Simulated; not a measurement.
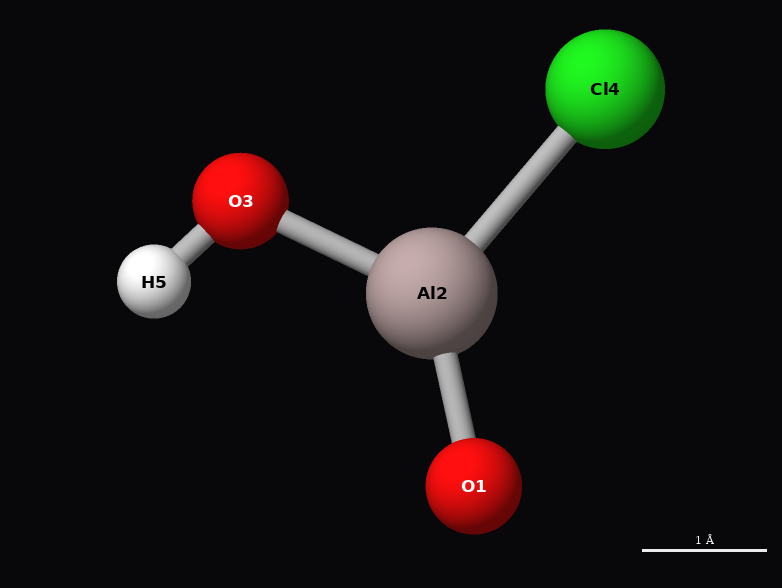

State: charge −1, singlet. The geometry was computed by an optimisation with PBE0-D4/def2-TZVPD. No frequency run is at hand to confirm it as a minimum.

Give the bond lengths.

```json
{"bond": "O1–Al2", "length (Å)": "1.628"}
{"bond": "Al2–O3", "length (Å)": "1.743"}
{"bond": "Al2–Cl4", "length (Å)": "2.177"}
{"bond": "O3–H5", "length (Å)": "0.959"}
```

The PBE0-D4/def2-TZVPD run behind this (5 atoms in its input) took 31 s on 2 threads of Arm Neoverse V2. The host was shared, so the time is rough. The program was a development build.
